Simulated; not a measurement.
# States layer by layer in K/Os(0001)

The density of states of K/Os(0001), projected onto the atoms of each layer (r²SCAN, 7 × 7 k-points in the plane). Symbols along the top name the layers, the dashed line is the Fermi level. The brightest or darkest 1 % of values share one colour.

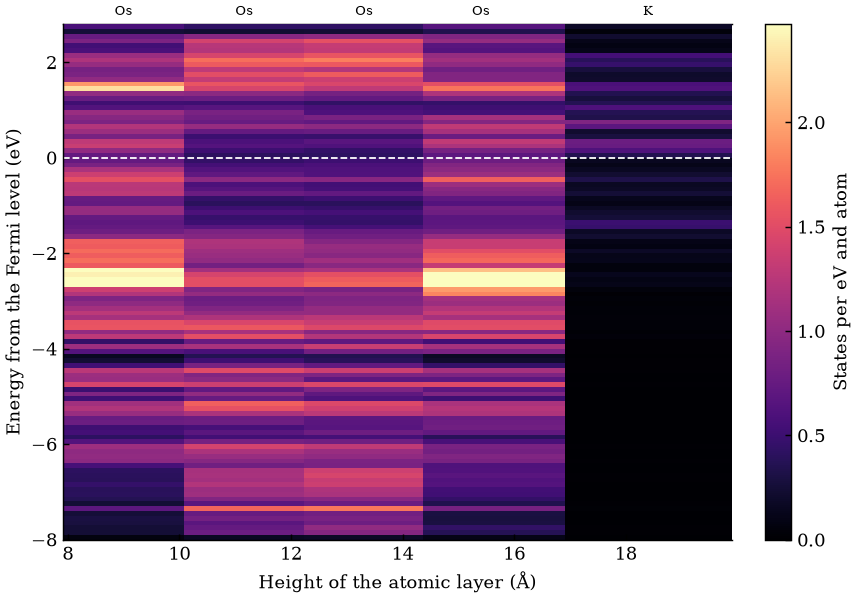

Within 1 eV of the Fermi level the Os layer at 9.0 Å has the most states, 1.07 per eV and atom, and the K layer at 18.4 Å (one atom a cell, where full layers have four) the fewest, 0.36. There is one K atom to 26.0 Å² of surface. K sits on the upper face alone, on top of metal atoms; whether it would rather sit elsewhere isn't told here. The lower face is bare. Only some of the empty bands were computed, so the map stops below the last of them and may lack states near its top. Spin–orbit coupling is left out.

Measured cost: 11 min on 4 threads of Arm Neoverse V1, shared host (relaxation of atoms and DOS, r2SCAN, KOs16, 17 atoms, k-mesh 7×7×1, cutoff 500 eV).
